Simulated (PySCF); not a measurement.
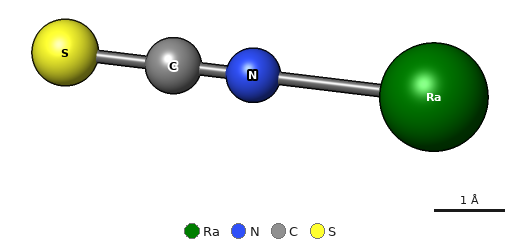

This is the input geometry for a relaxation of RaCNS (charge +1). Style: ball-and-stick. Shown at a tilt.

All numbers below come from RKS PBE0, Ra CRENBL with ECP78, N def2-SVP, C def2-SVP, S def2-SVP; non-relativistic Hamiltonian with scalar-relativistic core potentials; density fitting in PySCF.

Input
```
mol = gto.M(atom='''
Ra     0.00000     0.00000    -0.91416
N      0.00000     0.00000     1.77354
C      0.00000     0.00000     2.96354
S      0.00000     0.00000     4.57354''',
    basis={'Ra': 'CRENBL', 'N': 'def2-SVP', 'C': 'def2-SVP', 'S': 'def2-SVP'},
    ecp={'Ra': 'CRENBL'},
    charge=1, spin=0)
mf = dft.RKS(mol, xc='PBE0')
mf.grids.atom_grid = (50, 194)  # f atoms: at least (60, 302), unpruned
mf = mf.density_fit()  # Ra AutoAux, N def2-universal-JKFIT, C def2-universal-JKFIT, S def2-universal-JKFIT
mf.conv_tol = 1e-08; mf.max_cycle = 55
mf.kernel(dm0)
# quasi-Newton relaxation in Cartesian coordinates to a largest gradient under 0.00045 Eh/bohr, steps kept in the point group
```

Run as
```bash
OMP_NUM_THREADS=2 python run.py
```

### Where does the relaxation end?

The energy falls by 8.07 kcal/mol in 5 geometry steps. The largest force component goes from 3.1 to 0.0023 eV/Å. Ra1 moves most after the best rigid fit: 0.20 Å. By element the largest moves are Ra 0.20 Å, S 0.08 Å, N 0.07 Å, C 0.05 Å. Some distances before and after: Ra1–N2 2.688 → 2.418 Å, Ra1–C3 3.878 → 3.628 Å, C3–S4 1.610 → 1.574 Å, N2–C3 1.190 → 1.210 Å.

Step by step:

```csv
step,"E − E(0), kcal/mol","largest force component, eV/Å"
0,0.00,3.1334
1,-4.62,1.5601
2,-7.80,1.1116
3,-8.06,0.1076
4,-8.07,0.0089
5,-8.07,0.0023
```

Final geometry:

```xyz
4

Ra    0.0000    0.0000   -0.7130
N     0.0000    0.0000    1.7054
C     0.0000    0.0000    2.9150
S     0.0000    0.0000    4.4891
```

The end point in the same view:

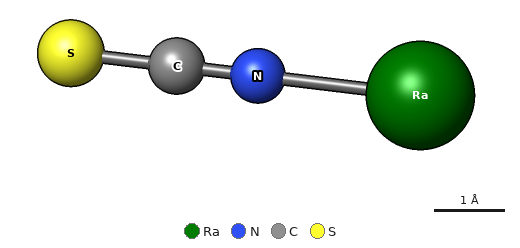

Time and hardware: the PySCF run behind this (4 atoms in its input) took 9.2 s of wall time on 2 threads of Arm Neoverse V1. The host was shared with other jobs.
